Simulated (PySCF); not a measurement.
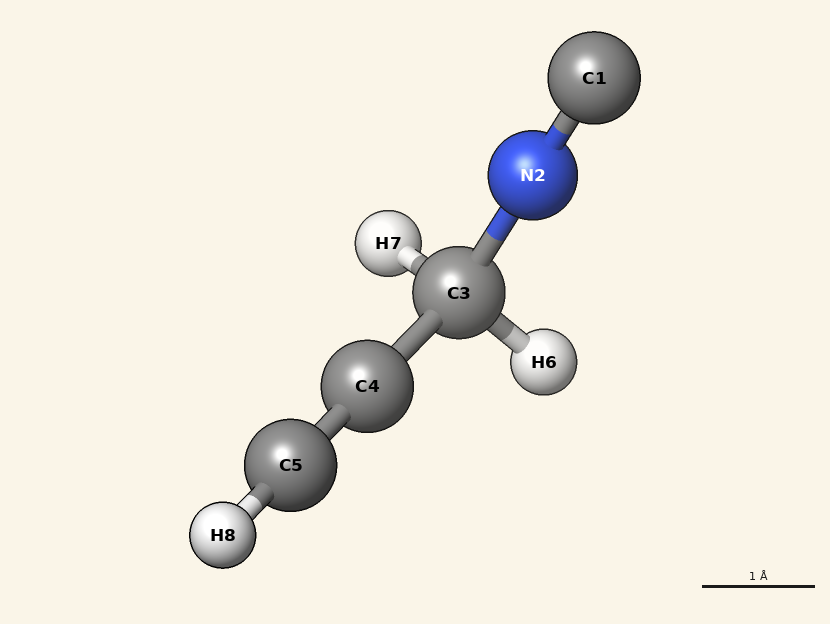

The atoms are numbered. The computed structure is the end point of a PBE0-D3(BJ)/def2-SVP optimisation. No frequency run is at hand to confirm it as a minimum.

What are the angles C1–N2–C3, N2–C3–C4, N2–C3–H6, C4–C3–H6, H6–C3–H7, C3–C4–C5, C4–C5–H8?

```
   angle  degrees
C1–N2–C3    179.9
N2–C3–C4    113.4
N2–C3–H6    108.6
C4–C3–H6    109.7
H6–C3–H7    106.6
C3–C4–C5    178.8
C4–C5–H8    179.5
```

Timing: the PBE0-D3(BJ)/def2-SVP geometry optimisation behind this needed 17 s (wall time) on one thread of Intel Xeon Platinum 8259CL. Shared host.
